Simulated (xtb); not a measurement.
Polarizability calculation, with input and output: C5H14N2

C5H14N2 (bis(dimethylamino)methane), SMILES CN(C)CN(C)C, computed with PTB (xtb 6.7.1 later snapshot).

The geometry comes from this level: GFN2-xTB.

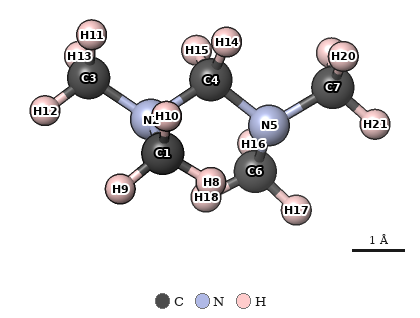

*The input geometry (ball-and-stick view, seen at a tilt; atoms are numbered from 1 in the order of the input).*

Bond lengths as drawn: C–H 1.09 to 1.11 Å and C–N 1.45 Å.

Input file (struc.xyz)
```
21

C      1.211480    -1.585520    -0.248350
N     -0.018820    -0.971100    -0.704280
C     -0.978760    -1.961560    -1.137800
C     -0.568720    -0.091440     0.305650
N      0.328230     1.020830     0.539450
C      0.450200     1.850960    -0.641670
C     -0.063820     1.795750     1.695410
H      1.877350    -0.799940     0.099100
H      1.675880    -2.112000    -1.080580
H      1.043450    -2.298980     0.573540
H     -1.297100    -2.634000    -0.324420
H     -0.529840    -2.562360    -1.927400
H     -1.859150    -1.461110    -1.539590
H     -0.713530    -0.617280     1.269050
H     -1.559890     0.251950    -0.048250
H     -0.483680     2.385680    -0.875410
H      1.242870     2.580590    -0.483300
H      0.709250     1.212710    -1.482460
H     -1.059470     2.255660     1.584860
H     -0.073430     1.153620     2.575600
H      0.667490     2.587550     1.850870
```

File input.inp
```
$chrg 0
$spin 0
$end
```

Launch command:
```bash
xtb struc.xyz --input input.inp --ptb --alpha -P 1 > run.log 2> xtb.err
```

The program's output
```
* xtb version 6.7.1
   ID    Z sym.   atoms
    1    6 C      1, 3, 4, 6, 7
    2    7 N      2, 5
    3    1 H      8-21

           -------------------------------------------------
          |                Calculation Setup                |
           -------------------------------------------------

          program call               : xtb struc.xyz --input input.inp --ptb --alpha -P 1
          coordinate file            : struc.xyz
          omp threads                :                     1

           -------------------------------------------------
          |                      P T B                      |
           -------------------------------------------------

                              @@@ @

          ...................................................
          :                      SETUP                      :
          :.................................................:
          :  # atomic orbitals                 161          :
          :  # shells                           77          :
          :  # electrons                        44          :
          :  # open shells                       0          :
          :  max. iterations                     2          :
          :  Hamiltonian                       PTB          :
          :  PC potential                    false          :
          :  electronic temp.          300.0000000     K    :
          :  -> integral cutoff          0.2500000E+02      :
          :  verbosity level                     2          :
          ...................................................

          --- Calculation progress: ---
              1st iteration...
              2nd iteration...
          --- Two-step SCF done. ---

           -------------------------------------------------
          |                Property Printout                |
           -------------------------------------------------

    * Orbital Energies and Occupations

         #    Occupation            Energy/Eh            Energy/eV
      -------------------------------------------------------------
         1        2.0000           -1.1855844             -32.2614
       ...           ...                  ...                  ...
        10        2.0000           -0.5818147             -15.8320
        11        2.0000           -0.5438674             -14.7994
        12        2.0000           -0.5347161             -14.5504
        13        2.0000           -0.5286934             -14.3865
        14        2.0000           -0.5029100             -13.6849
        15        2.0000           -0.4976361             -13.5414
        16        2.0000           -0.4942942             -13.4504
        17        2.0000           -0.4790078             -13.0345
        18        2.0000           -0.4632921             -12.6068
        19        2.0000           -0.4618326             -12.5671
        20        2.0000           -0.4445063             -12.0956
        21        2.0000           -0.3284328              -8.9371
        22        2.0000           -0.3229627              -8.7883 (HOMO)
        23                          0.1412400               3.8433 (LUMO)
        24                          0.1902928               5.1781
        25                          0.1979959               5.3877
        26                          0.2181439               5.9360
        27                          0.2328934               6.3374
        28                          0.2453881               6.6773
        29                          0.2580367               7.0215
        30                          0.2647544               7.2043
        31                          0.2779311               7.5629
        32                          0.2928547               7.9690
        33                          0.2941999               8.0056
       ...                                ...                  ...
       161                        402.8563976           10962.2806
      -------------------------------------------------------------
                  HL-Gap            0.4642028 Eh           12.6316 eV
             Fermi-level            0.0000000 Eh            0.0000 eV

    * Atomic partial charges (q)     Shell populations (p)
    ------------------------------------------------------------------------------------
      #  sym   q                     1          2          3          4          5
    ------------------------------------------------------------------------------------
      1  C    -0.14898               0.53730    0.26535    2.19268    0.84254    0.31111
      2  N     0.06537               0.74846    0.29462    2.74957    0.95126    0.19072
      3  C    -0.15612               0.53717    0.26477    2.19558    0.84371    0.31489
      4  C    -0.13118               0.52576    0.24932    2.13138    0.75596    0.46876
      5  N     0.06494               0.74840    0.29465    2.74997    0.95124    0.19081
      6  C    -0.14917               0.53742    0.26538    2.19300    0.84258    0.31080
      7  C    -0.15615               0.53717    0.26479    2.19584    0.84379    0.31454
      8  H     0.04758               0.67487    0.13717    0.14038
      9  H     0.04933               0.67855    0.13560    0.13652
     10  H     0.03719               0.67801    0.14819    0.13661
     11  H     0.03758               0.67755    0.14799    0.13688
     12  H     0.05158               0.67720    0.13467    0.13654
     13  H     0.04990               0.67735    0.13590    0.13686
     14  H     0.03247               0.68496    0.15548    0.12709
     15  H     0.03260               0.68492    0.15549    0.12700
     16  H     0.03704               0.67800    0.14823    0.13672
     17  H     0.04940               0.67850    0.13563    0.13647
     18  H     0.04743               0.67490    0.13720    0.14047
     19  H     0.03787               0.67745    0.14794    0.13675
     20  H     0.04982               0.67738    0.13591    0.13689
     21  H     0.05150               0.67718    0.13467    0.13665
    ------------------------------------------------------------------------------------
      total:   0.00000

Wiberg/Mayer (AO) data.
largest (>0.10) Wiberg bond orders for each atom

 ---------------------------------------------------------------------------
     #   Z sym  total        # sym  WBO       # sym  WBO       # sym  WBO
 ---------------------------------------------------------------------------
     1   6      4.013 --     2      1.021     9      1.001     8      0.998
                            10      0.984
     2   7      3.043 --     4      1.065     1      1.021     3      1.020
     3   6      4.021 --     2      1.020    13      1.001    12      1.000
                            11      0.983
     4   6      4.170 --     2      1.065     5      1.064    15      0.990
                            14      0.990
     5   7      3.041 --     4      1.064     6      1.020     7      1.019
     6   6      4.012 --     5      1.020    17      1.002    18      0.998
                            16      0.985
     7   6      4.020 --     5      1.019    20      1.001    21      1.000
                            19      0.983
     8   1      0.978 --     1      0.998
     9   1      0.996 --     1      1.001
    10   1      1.010 --     1      0.984
    11   1      1.011 --     3      0.983
    12   1      0.997 --     3      1.000
    13   1      0.997 --     3      1.001
    14   1      1.006 --     4      0.990
    15   1      1.005 --     4      0.990
    16   1      1.010 --     6      0.985
    17   1      0.996 --     6      1.002
    18   1      0.978 --     6      0.998
    19   1      1.011 --     7      0.983
    20   1      0.997 --     7      1.001
    21   1      0.997 --     7      1.000
 ---------------------------------------------------------------------------

Topologies differ in total number of bonds
Writing topology from bond orders to xtbtopo.mol

 --------------------------------------
    Molecular dipole moment (a.u.)
    X        Y        Z
 --------------------------------------
   -0.4024  -0.0661   0.2157
 --------------------------------------
    Total dipole moment (a.u. / Debye):
    0.4613   1.1726

 --------------------------------------
    Molecular quadrupole tensor: (a.u.)
         X         Y         Z
    X   -1.2911
    Y   -1.0636    2.8011
    Z   -0.8938   -0.5723   -1.5100

 --------------------------------------
    Numerical polarizability tensor: (a.u.)
         X         Y         Z
    X   70.0198    0.8976    0.0674
    Y    0.8976   74.6523    3.0196
    Z    0.0674    3.0196   71.1582
 --------------------------------------
    Total isotropic dipole polarizability (a.u. / Å³):
   71.9434  10.6609

------------------------------------------------------------------------
------------------------------------------------------------------------
 total:
 *  cpu-time:     0 d,  0 h,  0 min,  0.102 sec
 * ratio c/w:     1.000 speedup
 SCF:
 *  cpu-time:     0 d,  0 h,  0 min,  0.101 sec
 * ratio c/w:     1.000 speedup
```

Standard error
```
normal termination of xtb
```

Results in brief

- outcome: converged
- electrons treated: 44
- HOMO: −8.79 eV
- LUMO: 3.84 eV
- dipole moment: 1.17 D
- hardware: 1 thread of Arm Neoverse V2, 24 GiB of memory available, shared host
- peak memory: 0.073 GiB
